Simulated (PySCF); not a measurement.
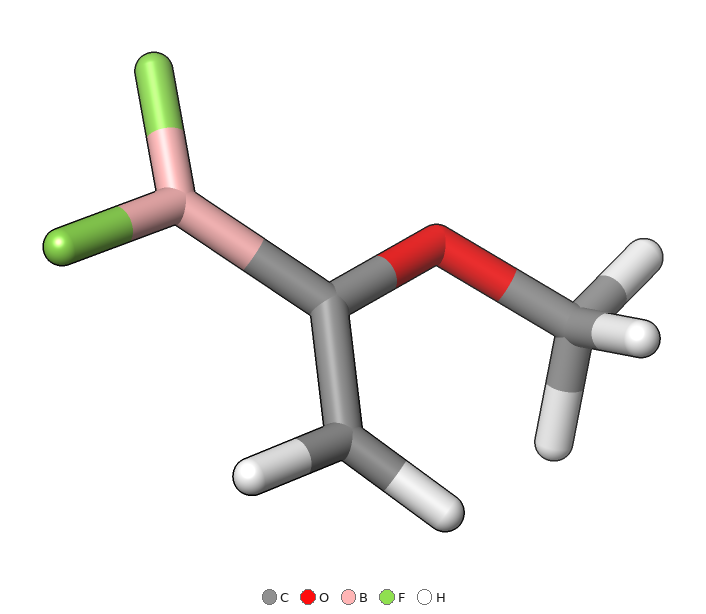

The geometry was computed by an optimisation with GFN2-xTB. No frequency run is at hand to confirm it as a minimum. Properties computed with ωB97X-D/def2-SVPD, gas phase (PySCF 2.14.0). Excitations: vertical, linear response.

Predict the main results.

The species is C3H5BF2O (`C=C(OC)B(F)F`).
- dipole moment: 2.98 D
- HOMO energy (Kohn–Sham orbital): −9.18 eV
- LUMO energy (Kohn–Sham orbital): 0.64 eV
- HOMO–LUMO gap: 9.81 eV
- mean static polarisability: 55.2 bohr³
- lowest vertical singlet excitation: 5.75 eV
- its oscillator strength: 0.173
- brightest of the 8 lowest singlets: 8.39 eV
- its oscillator strength: 0.18

The geometry is semi-empirical. Around B such bond lengths and angles can be off by a tenth of an ångström or more and by several degrees, and values that hang on the shape move with them.

Timing: the TDDFT wB97X-D/def2-SVPD run behind this (12 atoms in its input) took 31 s (wall time) on one thread (processor not recorded).
